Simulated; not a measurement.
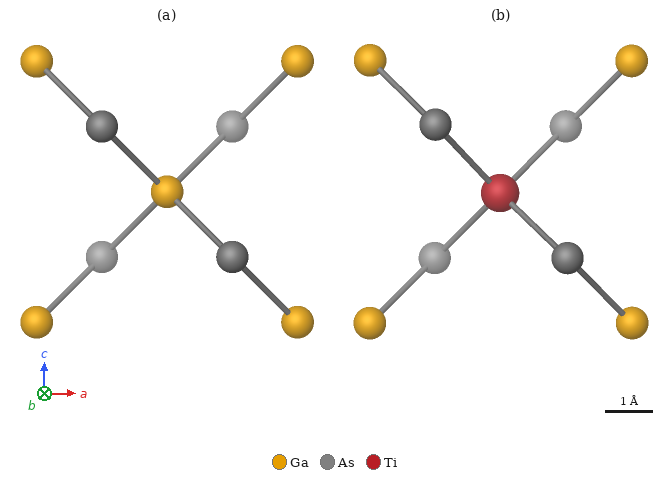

Left: perfect GaAs. Right: the same region with one point defect, after relaxing the atoms in a supercell of 128 sites. Style: ball-and-stick. Shown: the atoms within 4.6 Å of one point, in a slice 4.2 Å thick across the line of sight, along the b axis.

Level of theory: DFT, PBEsol, PAW, plane waves. (plane-wave cutoff 420 eV; k-point mesh 1 × 1 × 1; mesh shifted by (0.25, 0.25, 0.25); collinear spin) Fermi-Dirac smearing of 0.01 eV. The axes drawn are those of the host's conventional cell.

> What kind of defect was made?

A gallium atom is replaced by titanium.

The charge state of the cell is 0.

> How does the lattice respond?

In the host the Ga atom has 4 As at 2.45 Å; the Ti atom ends with 4 As at 2.48 Å. Of the host's atoms, an arsenic atom moves furthest from its site, by 0.04 Å. The cell's net moment is 1.00 μB.

Cost: the PBEsol relaxation behind this (128 atoms in its input) took 26 s on one NVIDIA GB200 GPU, with 8 threads of Arm Neoverse V2. The machine was shared, so the time is rough. The program was a development build.
